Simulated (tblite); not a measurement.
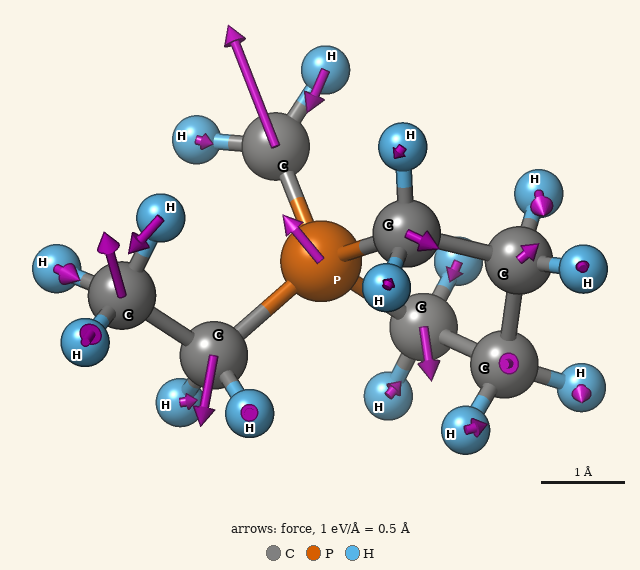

Starting geometry of C$_{7}$H$_{15}$P with the computed forces as purple arrows. A ball-and-stick model, seen at a tilt.

All numbers below come from tblite 0.8.0, GFN2-xTB geometry optimisation, gas phase. 

### What follows when this structure is relaxed?

It isn't relaxed: the largest force vector, on a C atom, is 3.28 eV/Å. The final displacements have little in common with the starting forces (cosine between the two patterns 0.26). Over 98 geometry steps the energy falls by 24.4 kcal/mol. The atom that moves furthest after the best rigid fit is an H atom (0.93 Å). By element the largest moves are H 0.93 Å, C 0.40 Å, P 0.24 Å. Some distances before and after: C–P 1.819 → 1.901 Å, C–P 1.628 → 1.701 Å, C–H 1.140 → 1.088 Å, C–P 1.800 → 1.838 Å. Bond angles that change, for instance: C–P–C 112.9° → 133.8°, P–C–H 122.8° → 111.4°, C–P–C 111.7° → 100.8°. Groups turn about C–C by about 35°.

Run time: the GFN2-xTB geometry optimisation behind this (23 atoms in its input) took 0.8 s (wall time) on one thread of Arm Neoverse V1, with a peak memory of 0.18 GiB. The host was shared with other jobs.
